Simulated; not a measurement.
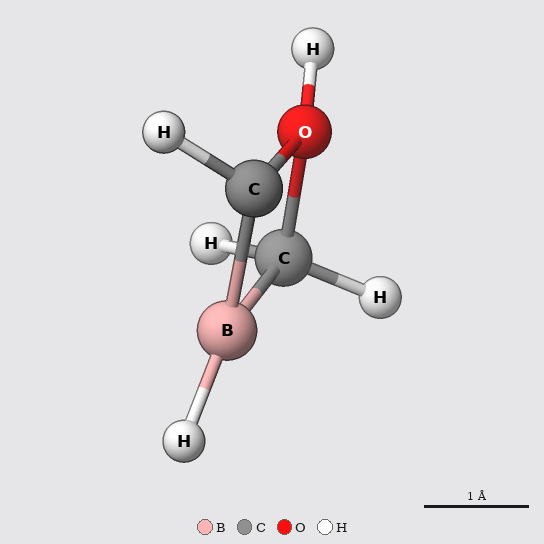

The structure as it stands in the input.

The calculation was set up as follows.

```yaml
crystal:
  periodic: [false, false, false]
  atoms:
    - {symbol: B, position_ang: [-0.491155, 0.549712, -0.542678]}
    - {symbol: C, position_ang: [1.004588, 0.396065, -0.104154]}
    - {symbol: O, position_ang: [0.657009, -0.736055, 0.723779]}
    - {symbol: C, position_ang: [-0.747375, -0.683936, 0.387651]}
    - {symbol: H, position_ang: [-1.131037, 1.265152, -1.248689]}
    - {symbol: H, position_ang: [1.731319, 0.127407, -0.882908]}
    - {symbol: H, position_ang: [1.442423, 1.214865, 0.482935]}
    - {symbol: H, position_ang: [1.301582, -0.960304, 1.413082]}
    - {symbol: H, position_ang: [-1.375663, -0.521342, 1.274077]}
basis:
  gaussian: {orbitals: def2-SVP}
hamiltonian: {xc: pbe, dispersion: d4}
relax: {f_tol: 0.03, max_steps: 250}
```

Command:

```sh
dft run in.yaml --threads 2 --pin off --events-out ev --progress --plain --max-ram 4352MiB
```

Result (its end):

```
mean field -4865.39387316 eV, -178.7999269562 hartree, gradient 1.3e-5 eV, S^2 0.000000; 1 other end points of the search recorded, 0 dependent functions left out
the calculation of the forces begins
reference -4865.39390405 eV, -178.7999280915 hartree; 15, 15 occupied and 66, 66 virtual orbitals, 903 factors
Total energy: -4865.52888160 eV, -178.8048884248 hartree
Atom 0 at    -0.504064     0.642877    -0.426246 Å, force    -0.011771     0.025866    -0.024961 eV/Å
Atom 1 at     1.071311     0.398425    -0.219888 Å, force     0.019784    -0.004545    -0.008401 eV/Å
Atom 2 at     0.747762    -0.767367     0.751442 Å, force     0.012708    -0.006851     0.006606 eV/Å
Atom 3 at    -0.776947    -0.421779     0.519606 Å, force    -0.007514    -0.026833     0.026570 eV/Å
Atom 4 at    -1.139073     1.393993    -1.130628 Å, force    -0.002116     0.002755    -0.001124 eV/Å
Atom 5 at     1.678926    -0.060651    -1.025871 Å, force    -0.002913     0.000750     0.000150 eV/Å
Atom 6 at     1.703386     1.120992     0.340505 Å, force    -0.000492     0.004993     0.004957 eV/Å
Atom 7 at     1.024069    -0.502658     1.657991 Å, force    -0.009012    -0.002286    -0.002158 eV/Å
Atom 8 at    -1.413679    -1.152268     1.036183 Å, force     0.001326     0.006150    -0.001638 eV/Å
Dipole moment:     0.626890    -0.152759     0.469370 e Å
```

The calculation behind this (9 atoms in its input) took 13 s on 2 threads of Arm Neoverse V1. The host was shared, so the time is rough. The program was a development build.
